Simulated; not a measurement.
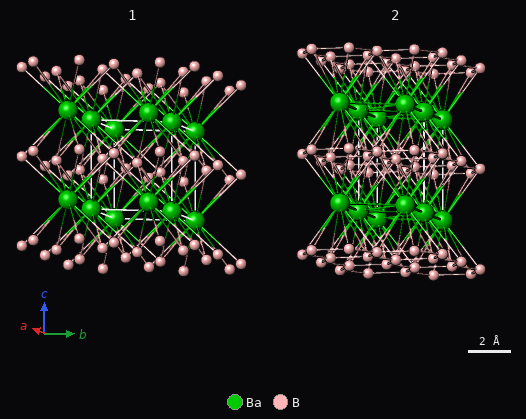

Two geometries of a crystal of BaB2 (built on the AlB2 type), drawn at one scale. One is the start of a relaxation, the other its converged end. Style: ball-and-stick. Shown: the cell of the calculation, repeated 2 × 1 × 1 with one cell outlined, from a free direction.

All numbers below come from DFT PBE, scalar-relativistic, plane waves, PAW. (plane-wave cutoff 420 eV; k-point mesh 10 × 10 × 8; occupations gaussian; smearing width 0.05 eV; no spin polarisation; cell and atoms relaxed; force threshold 0.01 eV/Å; at most 60 steps)

### Which geometry has the lower energy?

Structure 2 is the relaxed one. No atom moves by more than 0.005 Å relative to the cell. The drawn cell changes as follows: a = b 4.038 → 3.274 Å (−18.9 %), c 4.372 → 4.928 Å (+12.7 %); the volume changes by −25.9 %. Among the contacts that change: Ba–Ba 4.038 → 3.274 Å, B–B 2.331 → 1.890 Å, B–Ba 3.196 → 3.105 Å. Bond angles that change, for instance: Ba–B–Ba 86.3° → 105.0°, Ba–B–Ba 78.4° → 63.6°, Ba–B–Ba 137.2° → 144.6°. The space group stays P6/mmm (No. 191). The energy falls by 1.661 eV per cell of the calculation in 8 accepted moves (10 points after the start). All forces vanish by symmetry, so only the cell relaxes. Pressure: −10.67 GPa at the start and 0.01 GPa at the end. At 2 points the geometry stayed and the basis and grid were re-selected for the new cell (energy shift of 1.1 meV per cell of the calculation at most each time).

Timing: the PBE cell relaxation behind this (3 atoms in its input) took 1.9 min of wall time on 2 threads (processor not recorded). Launch command: `dft run input.yaml --threads 2 --pin off --max-ram 2662MiB --backend cpu --events-out ev --progress --plain --runs-dir out`. The program was a development build.
